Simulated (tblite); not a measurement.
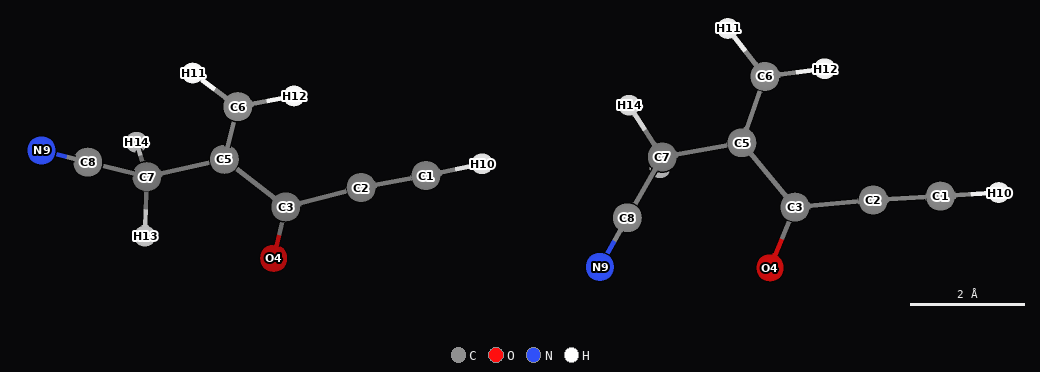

Two geometries of C₇H₅NO, drawn at one scale. One is the start of a relaxation, the other its converged end. The picture is a ball-and-stick view, seen face on.

These are results of tblite, GFN2-xTB geometry optimisation, gas phase, not measurements. 

Which of the two is the end point?

Answer. The left one is the relaxed one. The atom that moves furthest after the best rigid fit is N9 (2.19 Å). Largest moves by element: N 2.19 Å, H 1.48 Å, C 1.05 Å, O 0.80 Å. Near-neighbour distances that change, for instance: C3–O4 1.246 → 1.212 Å, C6–H12 1.102 → 1.077 Å, C1–C2 1.226 → 1.201 Å, C7–H14 1.119 → 1.096 Å. Among the angles between lasting bonds that change: C2–C3–C5 121.2° → 115.3°, O4–C3–C5 118.6° → 122.8°, C8–C7–H14 105.0° → 108.7°. Groups turn about C5–C7 by about 95°. After 160 geometry steps the energy has fallen by 0.250 eV.

Time and hardware: the GFN2-xTB geometry optimisation behind this (14 atoms in its input) needed 1.5 s of wall time on one thread of Arm Neoverse N1, with a peak memory of 0.18 GiB. The host was shared, so the time is rough.
